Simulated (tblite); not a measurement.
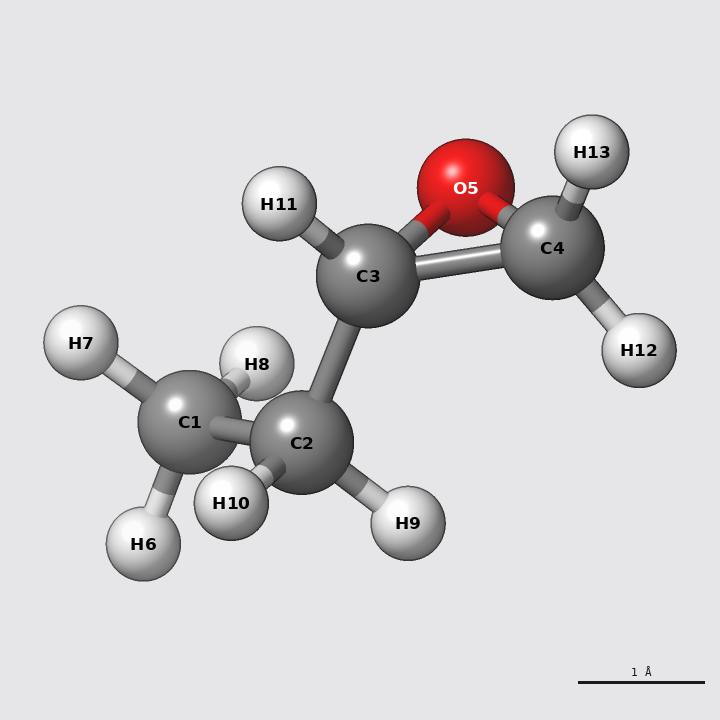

Geometry: a distorted geometry made from a computed force field or distance geometry start structure, not a minimum.

Question: How are the neighbours of atom 2 arranged?

Answer: C2 has 4 neighbours (C1 at 1.53, C3 at 1.50, H9 at 1.10, H10 at 1.08 Å); the arrangement is tetrahedral.

Question: How are the neighbours of atom 1 arranged?

Answer: C1 has 4 neighbours (C2 at 1.53, H6 at 1.09, H7 at 1.10, H8 at 1.09 Å); the arrangement is tetrahedral.

Question: What is the dihedral angle C1–C2–C3–O5?

Answer: 59° in size, that is gauche.

The GFN2-xTB geometry optimisation behind this (13 atoms in its input) took 0.09 s of wall time on one thread of Intel Xeon 6975P-C, with a peak memory of 0.18 GiB. The host was shared, so the time is rough.
